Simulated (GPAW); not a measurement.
# Sn chain with one Ge atom in line: one junction, four ways to compute it

The conductance of a Sn chain with one Ge atom in line at zero bias, for electrons of each energy, on one geometry (GPAW), by PBE and DZP basis; PBE and SZP basis; PBE and SZ basis; revPBE and DZP basis. SZ, SZP and DZP are atomic-orbital bases of growing size. The atoms stand where they were built, without relaxation. Spin–orbit coupling is left out. Both spins are treated alike.

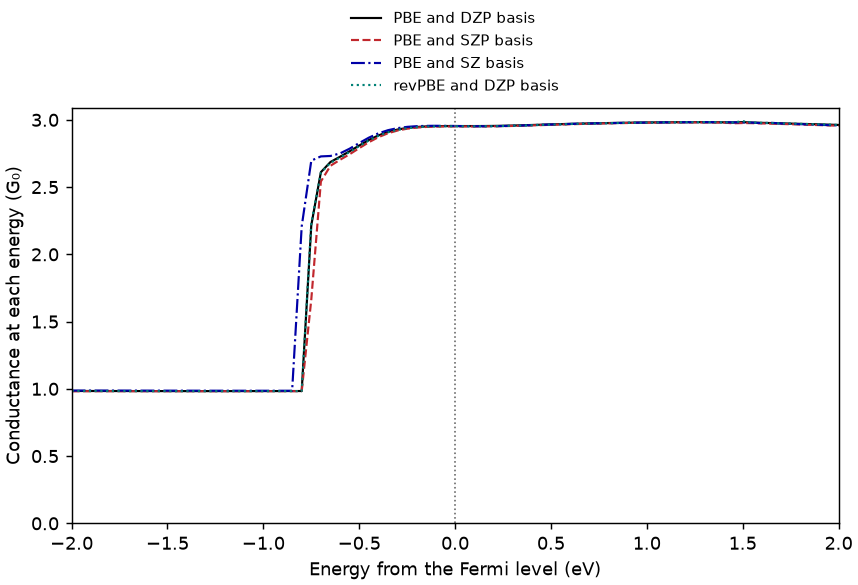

| run | conductance at the Fermi level (G₀ = 2e²/h) |
| --- | --- |
| PBE and DZP basis | 2.95 |
| PBE and SZP basis | 2.95 |
| PBE and SZ basis | 2.95 |
| revPBE and DZP basis | 2.95 |

At the Fermi level the conductances lie within 1 % of each other. The largest difference from the first one anywhere in the window is 1.2 G₀.

Wall times in the study that this comes from, which may hold more runs than are used here (GPAW, transmission, Sn10Ge, 11 atoms, k-mesh 1×1×3, transverse mesh 1×1), all on 1 thread of AMD EPYC 7R43 (Zen 3), shared host:

| level | basis | wall time |
| --- | --- | --- |
| PBE, LCAO | dzp | 84 s |
| PBE, LCAO | szp(dzp) | 60 s |
| PBE, LCAO | sz(dzp) | 47 s |
| revPBE, LCAO | dzp | 77 s |
